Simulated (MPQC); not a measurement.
# SOF2 (thionyl fluoride) at mPW1PW91(MPQC)/pc-2

What is the energy difference between two shapes of SOF2 (thionyl fluoride) at mPW1PW91(MPQC)/pc-2? 

The calculation is run with MPQC 2.3.1.

4 further runs of the same task are left out: 2 that didn't finish, 2 set aside as unsound or not needed.

## Step 1: The system as given

SOF2: 4 atoms, total charge 0, spin state singlet. SMILES: `O=S(F)F`. The shape is that of a PBE0-D4/def2-TZVP optimisation.

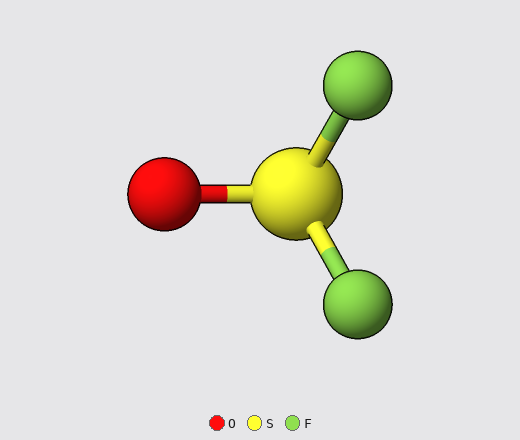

The structure, seen from a chosen angle (oxygen red, sulfur yellow, fluorine green).

## Step 2: Energy and forces at mPW1PW91(MPQC)/pc-2

mol.in

```
% RKS/pc-2
gradient: yes
molecule: (bohr)
  O  1.76198064 0.12585576 -1.92336325
  S  -0.28591556 -0.80540127 -0.46430571
  F  -2.12480805 1.51971775 0.00075589
  F  0.64874298 -0.84017224 2.38691307
optimize: no
method: RKS (xc = mPW1PW91 grid = fine)
charge: 0
basis: pc-2
symmetry: auto
checkpoint: no
memory: 1000000000
```

Run with:

```bash
mpqc mol.in > mol.out
```

Output:

```text
MPQC: Massively Parallel Quantum Chemistry
[...]
      CLSCF::init: total charge = 0
[...]
      nbasis = 24
[...]
      iter     1 energy = -661.3482797338 delta = 5.19646e-01
[...]
  Integrated electron density error = -0.000760245676
  iter     1 energy = -672.3033261878 delta = 8.25153e-02
  Integrated electron density error = -0.000195460805
  iter     2 energy = -673.1171181787 delta = 2.68377e-02
[...]
  Integrated electron density error = 0.000000190846
  iter    12 energy = -673.4252924945 delta = 1.18740e-07
  Integrated electron density error = 0.000000190836
  iter    13 energy = -673.4252924945 delta = 5.19857e-08
  Integrated electron density error = 0.000000190842
  iter    14 energy = -673.4252924945 delta = 3.42314e-08
[...]
  LUMO is    22   A =  -0.058895
  total scf energy = -673.4252924945
[...]
  Integrated electron density error = 0.000000189844
  Total Gradient:
[...]
Value of the MolecularEnergy: -673.4252924945
  Gradient of the MolecularEnergy:
      1   -0.0088560024
      2   -0.0038688507
      3    0.0064972300
      4    0.0055980896
      5    0.0113112949
      6    0.0045580818
      7    0.0067355346
      8   -0.0080915798
      9   -0.0011482308
     10   -0.0034776219
     11    0.0006491356
     12   -0.0099070811
[...]
        symmetry = c1
[...]
```

Run time: 88 s. Hardware: 1 thread of Intel Xeon Platinum 8488C (Sapphire Rapids), shared host; peak memory 0.51 GiB.

## Step 3: The distorted shape, same level

input.in

```
% KS/pc-2
method: KS (xc = mPW1PW91 grid = fine)
gradient: yes
molecule: (bohr)
  O      1.74425690     0.15364040    -1.93477909
  S     -0.30076125    -0.74322928    -0.46436618
  F     -2.16004767     1.47307931     0.04928595
  F      0.66259467    -0.85651837     2.35608408
checkpoint: no
symmetry: auto
basis: pc-2
memory: 1000000000
```

Run with:

```bash
mpqc input.in > input.out
```

Output:

```text
MPQC: Massively Parallel Quantum Chemistry
[...]
      CLSCF::init: total charge = 0
[...]
      nbasis = 24
[...]
      iter     1 energy = -661.3652955862 delta = 5.19639e-01
[...]
  Integrated electron density error = -0.000861440144
  iter     1 energy = -672.2888092914 delta = 8.25172e-02
  Integrated electron density error = -0.000068443204
  iter     2 energy = -673.1089022158 delta = 2.73578e-02
[...]
  Integrated electron density error = -0.000005252408
  iter    12 energy = -673.4232155184 delta = 2.32812e-07
  Integrated electron density error = -0.000005252405
  iter    13 energy = -673.4232155184 delta = 9.79603e-08
  Integrated electron density error = -0.000005252403
  iter    14 energy = -673.4232155184 delta = 6.15396e-08
[...]
  LUMO is    22   A =  -0.046900
  total scf energy = -673.4232155184
[...]
  Integrated electron density error = -0.000005253390
  Total Gradient:
[...]
Value of the MolecularEnergy: -673.4232155184
  Gradient of the MolecularEnergy:
      1   -0.0129061973
      2   -0.0127511139
      3    0.0083671297
      4    0.0044396603
      5    0.0411619360
      6    0.0125900305
      7    0.0145175074
      8   -0.0264400458
      9   -0.0044007490
     10   -0.0060509705
     11   -0.0019707762
     12   -0.0165564111
[...]
        symmetry = c1
[...]
```

Wall time 83 s (1 thread of Intel Xeon Platinum 8488C (Sapphire Rapids), shared host); peak memory 0.49 GiB.

## Step 4: Outcome

At mPW1PW91(MPQC)/pc-2:

```
                                 quantity          value
                first shape: total energy  -673.42529 Eh
                 first shape: HOMO energy       -9.22 eV
                 first shape: LUMO energy       -1.60 eV
               first shape: HOMO–LUMO gap        7.62 eV
    first shape: largest force on an atom     0.690 eV/Å
            distorted shape: total energy  -673.42322 Eh
             distorted shape: HOMO energy       -9.03 eV
             distorted shape: LUMO energy       -1.28 eV
           distorted shape: HOMO–LUMO gap        7.75 eV
distorted shape: largest force on an atom     2.225 eV/Å
   energy change with the atoms displaced       0.057 eV
```

**Reading.** With the atoms displaced the energy rises by 0.06 eV (1.3 kcal/mol). The first shape isn't relaxed at this level, so the change isn't measured from a minimum. The largest force (first shape) is 0.69 eV/Å: the shape isn't a stationary point for this species at this level.
